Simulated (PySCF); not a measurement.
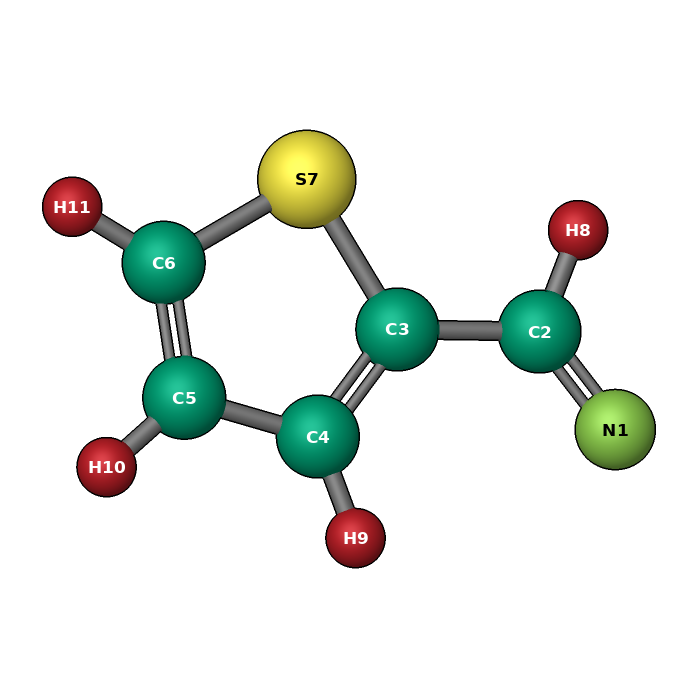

The questions are on Mulliken spin populations. The species is neutral and a spin doublet. Computed geometry: GFN2-xTB optimisation. No frequency run is at hand to confirm it as a minimum. Properties computed with UKS B3LYP, pcH-1 on C H N S, non-relativistic (PySCF 2.14.0).

List the Mulliken spin populations.

```json
{"atom": "N1", "value (e)": "0.97"}
{"atom": "C2", "value (e)": "−0.16"}
{"atom": "C3", "value (e)": "0.09"}
{"atom": "C4", "value (e)": "−0.03"}
{"atom": "C5", "value (e)": "0.01"}
{"atom": "C6", "value (e)": "−0.02"}
{"atom": "S7", "value (e)": "0.00"}
{"atom": "H8", "value (e)": "0.13"}
{"atom": "H9", "value (e)": "0.00"}
{"atom": "H10", "value (e)": "0.00"}
{"atom": "H11", "value (e)": "0.00"}
```

Mulliken values depend strongly on the basis set.

The PySCF run behind this (11 atoms in its input) needed 56 s of wall time on one thread of Arm Neoverse V2, with a peak memory of 0.86 GiB. The host was shared, so the time is rough.
